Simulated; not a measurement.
# Neighbours in ZnBr₂, shell by shell

ZnBr₂, tetragonal, space group P4₂/mnm (No. 136), a = 6.378 Å and c = 3.709 Å. Cell and atoms were relaxed with PBEsol.

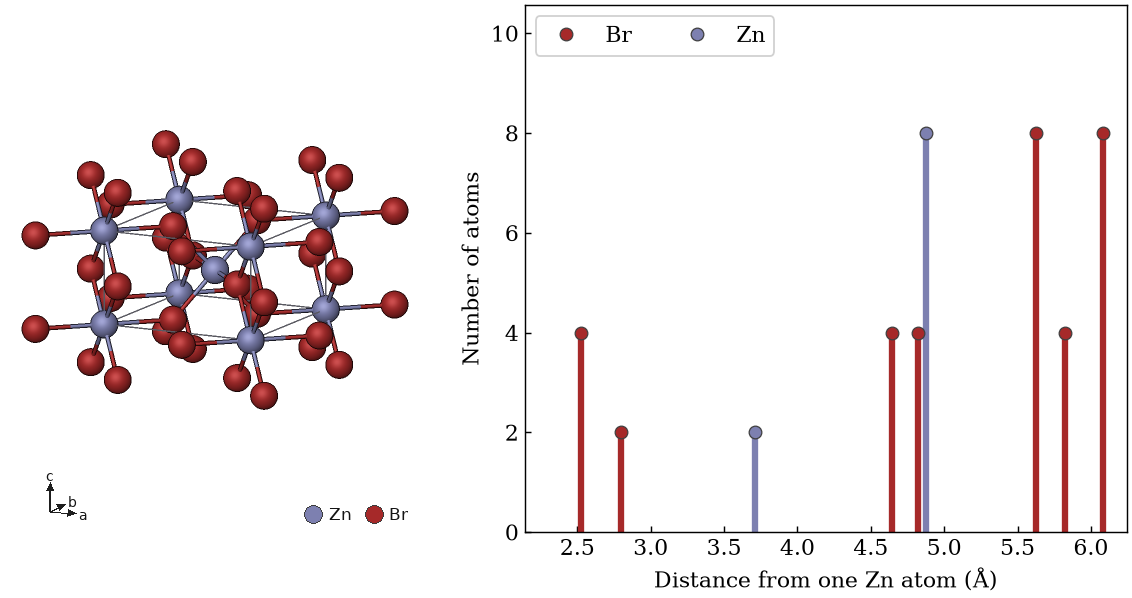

Counting outward from one Zn, the atoms come in shells: 4 Br at 2.52 Å, 2 Br at 2.80 Å, 2 Zn at 3.71 Å and 4 Br at 4.65 Å. A pair distribution function has its peaks at these distances, each broadened by the atoms' motion. The nearest other Zn atoms lie 3.71 Å away, 1.47 times as far as the first shell.

| distance (Å) | element | atoms |
| --- | --- | --- |
| 2.523 | Br | 4 |
| 2.799 | Br | 2 |
| 3.709 | Zn | 2 |
| 4.647 | Br | 4 |
| 4.824 | Br | 4 |
| 4.876 | Zn | 8 |
| 5.623 | Br | 8 |
| 5.821 | Br | 4 |
| 6.085 | Br | 8 |

The structure was constructed for the calculation and doesn't come from an experiment.

The run (cell relaxation, PBEsol, ZnBr2, 6 atoms, k-mesh 6×6×8, cutoff 420 eV) took 27 s on 4 threads of Intel Xeon Platinum 8488C (Sapphire Rapids), shared host.
